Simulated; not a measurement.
# SiNH3 (triplet): inputs that go wrong at distance N1–H4 along a hydrogen transfer = 1.381 Å

1 input is run for SiNH3 (triplet) as typed; the log has to tell whether the result can be used and what must change.

Program: an electronic-structure code, Gaussian basis. Level of theory: the settings change from run to run. These are calculated values, not measurements.

8 further runs of the same task are left out: 2 for a mislabelled method, 3 that didn't finish, 3 set aside as unsound or not needed.

## 1. The system

The geometry derives from fragments relaxed apart (PBE0/def2-TZVP) and kept rigid, so it is no stationary point. A hydrogen atom is moved between rigid fragments.

5 atoms, charge 0, spin multiplicity 3.

Atoms are counted from 1 here; the program's logs count them from 0.

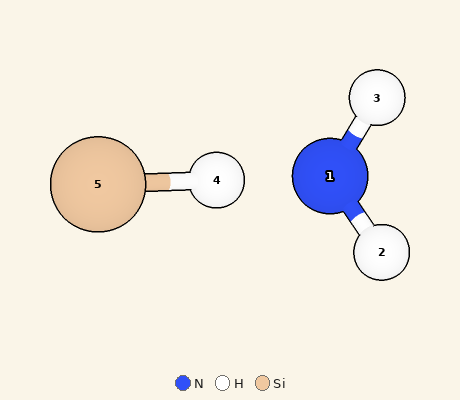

The structure; nitrogen blue, hydrogen white, silicon light orange; atoms are numbered from 1 in the order of the file.

## 2. Try 1

Input file in.yaml:

```yaml
crystal:
  periodic: [false, false, false]
  atoms:
    - {symbol: N, position_ang: [-1.773691, -0.012635, -0.019666]}
    - {symbol: H, position_ang: [-2.070971, 0.955198, -0.019665]}
    - {symbol: H, position_ang: [-2.070970, -0.414934, 0.860594]}
    - {symbol: H, position_ang: [-0.392691, -0.012635, -0.019666]}
    - {symbol: Si, position_ang: [1.047309, -0.012634, -0.019666]}
basis:
  gaussian: {orbitals: def2-SVP}
magnetization: {spin_polarized: false, initial_magnetization: 2}
correlation: {method: sc_nevpt2, electrons: valence, active_space: {window: {electrons: 4, orbitals: 4}, states: [{multiplicity: 3, weights: [-1, 1]}]}}
accuracy: high
scf: {lower_state_search: off}
```

The run is started by

```console
$ dft run in.yaml --threads 1 --pin off --events-out ev --progress --plain --max-ram 2393MiB
```

Log:

```text
Error: set 0 asks for 2 states and needs as many positive weights; it has [-1.0, 1.0]
```

Wall time 0.03 s (1 thread of Arm Neoverse V1, shared host).

Diagnosis: The run was refused. The list of states asked for (weights, spin or count) can't be met. Fix: mend what the message names.

## 3. Summary

| try | level | ended | cause | time |
| --- | --- | --- | --- | --- |
| 1 | NEVPT2(4,4)/def2-SVP | refused | the list of states asked for (weights, spin or count) can't be met | 0.03 s |

1 refused.
